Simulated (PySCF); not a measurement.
**PBE0/6-31+G(d) (spherical functions) run of C2H6BOS− (SMILES O=S1C[BH2-]C1)**

What is the vertical singlet–triplet gap of C2H6BOS− at PBE0/6-31+G* (spherical functions)? Input form: a Python script.

The results are computed with PySCF 2.14.0.

## 1. The structure to begin with

C2H6BOS−: 11 atoms, total charge -1, spin state singlet. As SMILES, `O=S1C[BH2-]C1`. The shape is that of a GFN2-xTB optimisation.

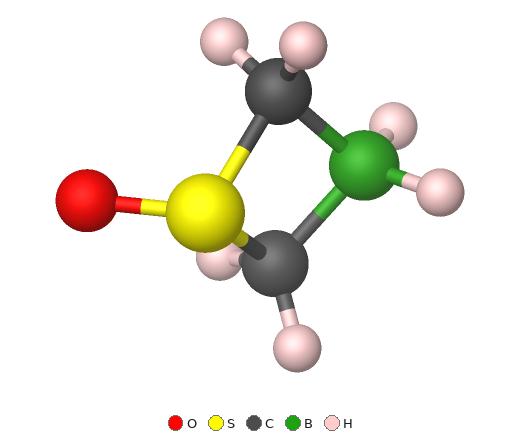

Viewed from a chosen angle; oxygen red, sulfur yellow, carbon dark grey, boron green, hydrogen pink.

## 2. The energy at PBE0/6-31+G(d) (spherical functions)

calc.py reads:

```python
from pyscf import gto, dft

mol = gto.M(
    atom=[
    ('O', (-0.501450, 2.370210, -0.740100)),
    ('S', (0.454980, 1.217410, -0.620860)),
    ('C', (0.349650, 0.455620, 1.036880)),
    ('B', (0.188660, -1.034020, 0.333220)),
    ('C', (-0.361930, -0.353690, -1.071560)),
    ('H', (1.216800, 0.717850, 1.649550)),
    ('H', (-0.547720, 0.842940, 1.519740)),
    ('H', (1.263910, -1.566850, 0.174810)),
    ('H', (-0.593770, -1.777710, 0.882970)),
    ('H', (-0.033600, -0.704130, -2.054570)),
    ('H', (-1.435530, -0.167620, -1.110080)),
],
    max_memory=1860,
    verbose=3,
    basis='6-31+g*',
    charge=-1,
)

mf = dft.RKS(mol, xc='pbe0')
mf.conv_tol = 1e-10
mf.grids.level = 4
mf.kernel()
if not mf.converged:
    mf = mf.newton().run(mf.mo_coeff, mf.mo_occ)

etot = mf.e_tot
print('Final energy', etot)
```

On the command line:

```bash
OMP_NUM_THREADS=1 python calc.py
```

The program printed:

```text
converged SCF energy = -577.716878813121
Final energy -577.716878813121
```

It took 8.7 s on 1 thread of AMD EPYC 9R45 (Zen 5), shared host; peak memory 0.56 GiB.

## 3. The triplet

input.py reads:

```python
from pyscf import gto, dft

mol = gto.Mole()
mol.atom = '''
O     -0.947603     4.479048    -1.398586
S      0.859788     2.300571    -1.173255
C      0.660743     0.860997     1.959419
B      0.356516    -1.954015     0.629695
C     -0.683949    -0.668377    -2.024955
H      2.299419     1.356540     3.117198
H     -1.035041     1.592926     2.871892
H      2.388444    -2.960917     0.330343
H     -1.122063    -3.359385     1.668571
H     -0.063495    -1.330613    -3.882575
H     -2.712759    -0.316756    -2.097747
'''
mol.max_memory = 1860
mol.basis = '6-31+g*'
mol.unit = 'bohr'
mol.verbose = 3
mol.charge = -1
mol.spin = 2
mol.build()

myscf = dft.UKS(mol, xc='pbe0')
myscf.grids.level = 4
myscf.conv_tol = 1e-10
myscf.kernel()
if not myscf.converged:
    myscf = myscf.newton().run(myscf.mo_coeff, myscf.mo_occ)

energy = myscf.e_tot
print('E = %.10f Eh' % energy)
```

On the command line:

```bash
OMP_NUM_THREADS=1 python input.py
```

The program printed:

```text
WARN: HOMO -0.0414785354545346 >= LUMO -0.280302794506683

WARN: HOMO 0.121107493123052 >= LUMO 0.0988531625530462

WARN: HOMO 0.0916561846939516 >= LUMO -0.0103272561540324

WARN: HOMO 0.0823207607818084 >= LUMO -0.0189307075178409

WARN: HOMO 0.0753148107010992 >= LUMO -0.02457428585444

WARN: HOMO 0.0750998327386432 >= LUMO -0.0243878105044759

WARN: HOMO 0.073208047245513 >= LUMO -0.0287571349688474

WARN: HOMO 0.0732280510815269 >= LUMO -0.0288809259174729

WARN: HOMO 0.0726725431700501 >= LUMO -0.0302468776300513

WARN: HOMO 0.0726812428209245 >= LUMO -0.030406727721946

WARN: HOMO 0.0726662712267934 >= LUMO -0.0304837562742746

WARN: HOMO 0.0726469899897286 >= LUMO -0.0305413442212439

WARN: HOMO 0.0726449638486528 >= LUMO -0.0305502704665108

WARN: HOMO 0.0726397329184998 >= LUMO -0.0305631135467963

WARN: HOMO 0.0726370299942434 >= LUMO -0.0305726708890552

WARN: HOMO 0.0726366049396185 >= LUMO -0.0305738795753525

WARN: HOMO 0.0726364527192573 >= LUMO -0.0305743585833538

WARN: HOMO 0.0726361209585353 >= LUMO -0.0305753488684686

WARN: HOMO 0.0726362049884441 >= LUMO -0.0305752289806085

WARN: HOMO 0.0726362032455898 >= LUMO -0.0305752299694526

WARN: HOMO 0.0726363135607362 >= LUMO -0.0305748116216971

WARN: HOMO 0.0726360304956284 >= LUMO -0.0305753699015026

WARN: HOMO 0.0726354280901877 >= LUMO -0.0305748839252193

WARN: HOMO 0.0726323594714144 >= LUMO -0.0305771559136065

WARN: HOMO 0.0726316594466474 >= LUMO -0.0305768503949029

WARN: HOMO 0.0726322270626811 >= LUMO -0.0305748629806151

WARN: HOMO 0.0726365474062338 >= LUMO -0.0305735619329979

WARN: HOMO 0.0726366264614788 >= LUMO -0.0305749148034571

WARN: HOMO 0.0726360977882701 >= LUMO -0.0305748500831644

WARN: HOMO 0.0726391748636246 >= LUMO -0.0305748431463475

WARN: HOMO 0.0726382172427664 >= LUMO -0.0305751625219997

WARN: HOMO 0.0726374661691636 >= LUMO -0.0305755199244842

converged SCF energy = -577.564864557264  <S^2> = 2.0065784  2S+1 = 3.0043824
E = -577.5648645573 Eh
```

Run time: 32 s. Hardware: 1 thread of AMD EPYC 9R45 (Zen 5), shared host; peak memory 0.58 GiB.

## 4. What came out

Level: PBE0/6-31+G* (spherical functions).

```
                                                      quantity          value
                                         singlet: total energy  -577.71688 Eh
                                          singlet: HOMO energy       -1.39 eV
                                          singlet: LUMO energy        3.85 eV
singlet: HOMO–LUMO gap (to an unbound level, set by the basis)        5.24 eV
                                         triplet: total energy  -577.56486 Eh
                   triplet: HOMO energy (highest over α and β)        1.98 eV
                                                 triplet: ⟨S²⟩          2.007
              vertical energy of the triplet above the singlet       4.137 eV
```

At this shape the triplet lies 4.14 eV (95 kcal/mol) above the singlet. For an anion a state so high probably lies above electron detachment. The HOMO (triplet) lies at positive energy, 1.98 eV; only total energies tell whether the electron is bound.
